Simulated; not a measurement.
# Run report: C$_{6}$H$_{5}$F, frequency calculation

C$_{6}$H$_{5}$F, computed with HF/6-31G*, RHF.

The geometry was optimised with HF/6-31G*. Figures and captions count atoms from 1; the log counts them from 0 in places.

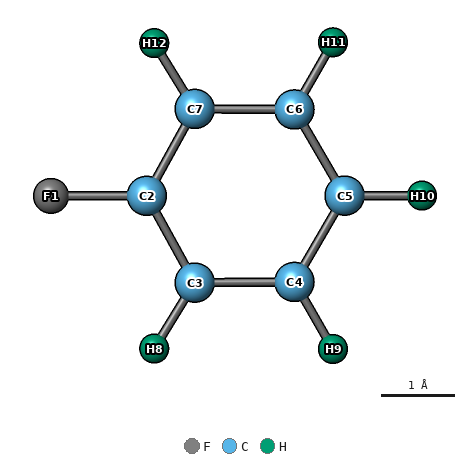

Figure 1. The input geometry (ball-and-stick view, seen on its broad side; atoms are numbered from 1 in the order of the input). Bond lengths as drawn: C–C 1.38 to 1.39 Å, C–F 1.33 Å and C–H 1.07 to 1.08 Å.

## Key numbers

- outcome: converged
- total energy: −329.554667 hartree
- basis functions: 115
- largest force: 0.001 eV/Å
- zero-point energy: 0.099148 hartree
- dipole moment: 1.68 D
- wavenumbers, lowest and highest: 267 and 3402 cm⁻¹
- hardware: 1 thread of Arm Neoverse V1, 24 GiB of memory available, shared host
- wall time: 3.7 min
- peak memory: 0.26 GiB

## Input file
```yaml
crystal:
  periodic: [false, false, false]
  atoms:
    - {symbol: F, position_ang: [0.371898, -2.641114, -0.048790]}
    - {symbol: C, position_ang: [0.186332, -1.323387, -0.024462]}
    - {symbol: C, position_ang: [-0.744015, -0.799328, 0.846984]}
    - {symbol: C, position_ang: [-0.931154, 0.573492, 0.866176]}
    - {symbol: C, position_ang: [-0.196509, 1.395608, 0.025791]}
    - {symbol: C, position_ang: [0.732240, 0.839237, -0.840064]}
    - {symbol: C, position_ang: [0.931428, -0.531659, -0.871575]}
    - {symbol: H, position_ang: [-1.300656, -1.456906, 1.487996]}
    - {symbol: H, position_ang: [-1.652840, 0.999129, 1.539814]}
    - {symbol: H, position_ang: [-0.346342, 2.459645, 0.045442]}
    - {symbol: H, position_ang: [1.304928, 1.471664, -1.494165]}
    - {symbol: H, position_ang: [1.644678, -0.986359, -1.533146]}
basis:
  gaussian: {orbitals: "6-31G*"}
total_charge: 0
hamiltonian: {xc: hf}
phonons: {temperatures: {t_min: 298.15, t_max: 298.15, t_step: 1}}
```

Run as:
```bash
dft run molecule.yaml --threads 1 --pin off --max-ram 3480MiB --events-out events.jsonl --progress --plain --runs-dir runs
```

## What the program printed
```
Functional definition: HF
  name "HF"
  exchange = exact_x
  correlation = 0
1299 factors; integrals over basis functions are off by at most 3.3e-4 eV
mean field evaluation 1: about -8964.4724 eV, gradient 3.3e1 eV
mean field evaluation 2: about -8964.5996 eV, gradient 3.3e1 eV
mean field evaluation 4: about -8967.5801 eV, gradient 4.6e0 eV
mean field evaluation 8: about -8967.6393 eV, gradient 1.5e-4 eV
mean field -8967.63934098 eV, -329.5546672967 hartree, gradient 1.7e-5 eV, S^2 0.000000; 0 other end points of the search recorded, 0 dependent functions left out
the calculation of the forces begins
reference -8967.63934098 eV, -329.5546672967 hartree; 25, 25 occupied and 90, 90 virtual orbitals, 1299 factors
these checks for a lower state are left out or cut short: stability, starts, cluster_reference, orbital_swaps, neighbouring_geometries, increment
1299 factors; integrals over basis functions are off by at most 3.3e-4 eV
mean field evaluation 16: about -8967.6393 eV, gradient 2.8e-6 eV
mean field -8967.63932158 eV, -329.5546665836 hartree, gradient 2.8e-6 eV, S^2 0.000000; 0 other end points of the search recorded, 0 dependent functions left out
[... from here on the field's lines of each further geometry are left out, up to the last ...]
the calculation of the forces begins
reference -8967.63928647 eV, -329.5546652935 hartree; 25, 25 occupied and 90, 90 virtual orbitals, 1299 factors
these checks for a lower state are left out or cut short: stability, starts, cluster_reference, orbital_swaps, neighbouring_geometries, increment
1299 factors; integrals over basis functions are off by at most 3.3e-4 eV
mean field -8967.63928730 eV, -329.5546653241 hartree, gradient 3.0e-6 eV, S^2 0.000000; 0 other end points of the search recorded, 0 dependent functions left out
the calculation of the forces begins
reference -8967.63928730 eV, -329.5546653241 hartree; 25, 25 occupied and 90, 90 virtual orbitals, 1299 factors
Total energy: -8967.63934098 eV, -329.5546672967 hartree
Atom 0 at     0.371898    -2.641114    -0.048790 Å, force    -0.000121     0.000220    -0.000087 eV/Å
Atom 1 at     0.186332    -1.323387    -0.024462 Å, force     0.000211     0.000225     0.000251 eV/Å
Atom 2 at    -0.744015    -0.799328     0.846984 Å, force    -0.000110    -0.000766     0.000201 eV/Å
Atom 3 at    -0.931154     0.573492     0.866176 Å, force     0.000093     0.000351    -0.000314 eV/Å
Atom 4 at    -0.196509     1.395608     0.025791 Å, force    -0.000024     0.000359    -0.000040 eV/Å
Atom 5 at     0.732240     0.839237    -0.840064 Å, force    -0.000365     0.000250     0.000271 eV/Å
Atom 6 at     0.931428    -0.531659    -0.871575 Å, force     0.000181    -0.000692    -0.000372 eV/Å
Atom 7 at    -1.300656    -1.456906     1.487996 Å, force    -0.000167     0.000131     0.000180 eV/Å
Atom 8 at    -1.652840     0.999129     1.539814 Å, force    -0.000004    -0.000140     0.000038 eV/Å
Atom 9 at    -0.346342     2.459645     0.045442 Å, force     0.000024    -0.000013     0.000030 eV/Å
Atom 10 at     1.304928     1.471664    -1.494165 Å, force     0.000117    -0.000105    -0.000011 eV/Å
Atom 11 at     1.644678    -0.986359    -1.533146 Å, force     0.000165     0.000177    -0.000147 eV/Å
Dipole moment:    -0.048667     0.345564     0.006376 e Å
Vibrations: 267.05 439.66 464.94 561.84 562.71 674.08 761.34 850.70 887.38 935.39 1015.80 1092.99 1094.86 1116.07 1120.91 1169.74 1216.10 1275.85 1336.49 1382.90 1456.71 1623.22 1674.51 1802.78 1808.68 3363.79 3374.93 3388.09 3399.68 3401.81 cm⁻¹, zero-point energy 2.697956 eV
```

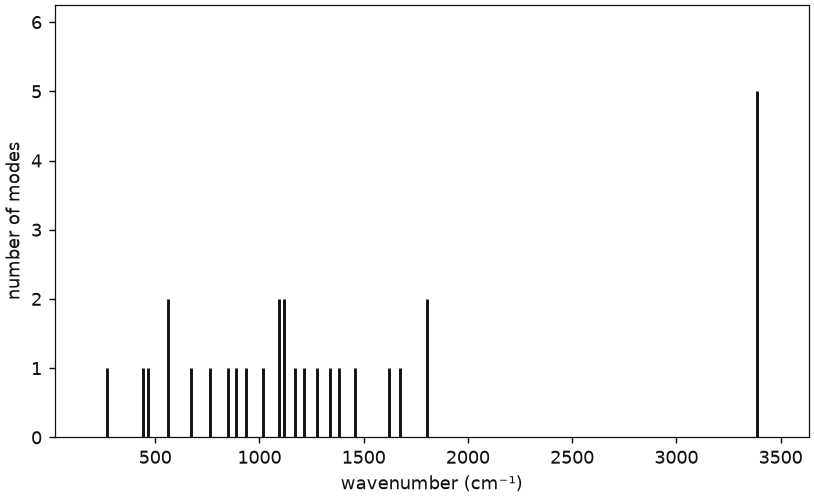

Figure 2. Harmonic vibrational wavenumbers from the force constants; neighbouring modes closer than 14 cm⁻¹ are counted in one stick. 30 modes from 267 to 3402 cm⁻¹, none imaginary.

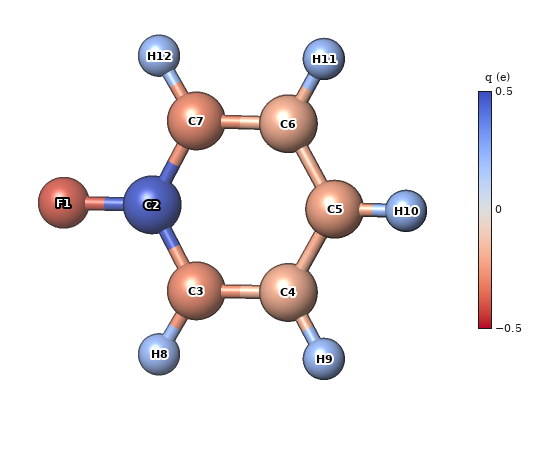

Figure 3. Mulliken charges, as the colour of each atom (ball-and-stick view, seen at a tilt; atoms are numbered from 1 in the order of the input). By element: F −0.39, C −0.28 to +0.47 and H +0.21 to +0.22 e.
